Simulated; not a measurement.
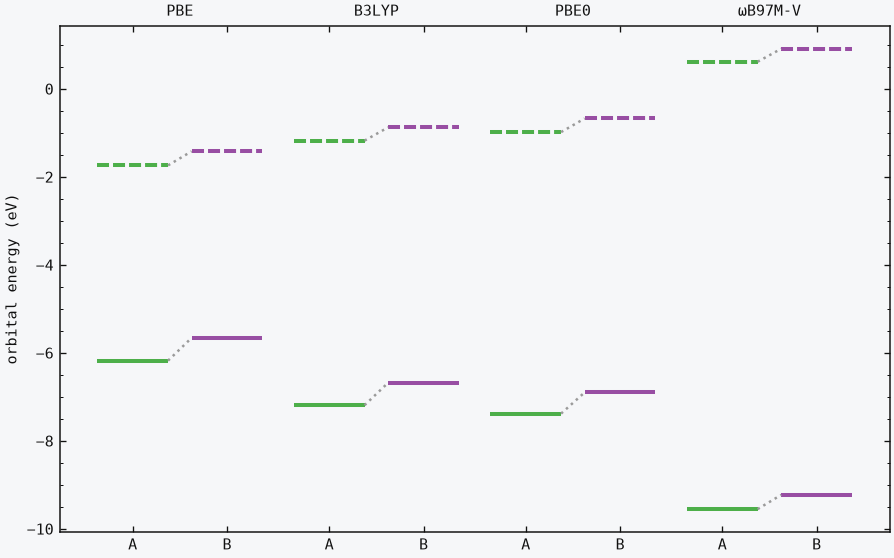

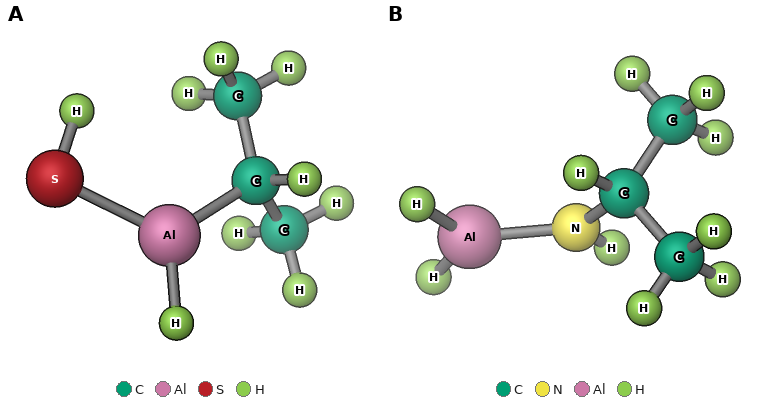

One change: A, C₃H₉AlS (SMILES C[CH](C)[AlH][SH]), becomes B, C₃H₁₀AlN (SMILES CC(C)[NH][AlH2]). AlH₂S (bound through Al) on C is replaced by AlNH₃ (bound through N). HOMO (solid) and LUMO (dashed) computed in def2-TZVPP at PBE0-D4/def2-TZVP geometries, both minima by their frequencies, gas phase. Empty levels above zero depend strongly on the basis.

> What does the change do to HOMO and LUMO?

PBE: the HOMO rises by 0.52 eV, the LUMO rises by 0.32 eV, and the separation goes from 4.44 to 4.24 eV. B3LYP: the HOMO rises by 0.51 eV, the LUMO rises by 0.30 eV, and the separation goes from 6.01 to 5.80 eV. PBE0: the HOMO rises by 0.48 eV, the LUMO rises by 0.31 eV, and the separation goes from 6.40 to 6.23 eV. ωB97M-V: the HOMO rises by 0.32 eV, the LUMO rises by 0.30 eV, and the separation goes from 10.17 to 10.14 eV.

> Do the functionals agree on the effect?

They agree on the direction for both levels; the HOMO shift lies between 0.32 and 0.52 eV and the LUMO shift between 0.30 and 0.32 eV, while the separations themselves differ by up to 5.9 eV between functionals.

Known limits of this run: one conformer of each flexible molecule.
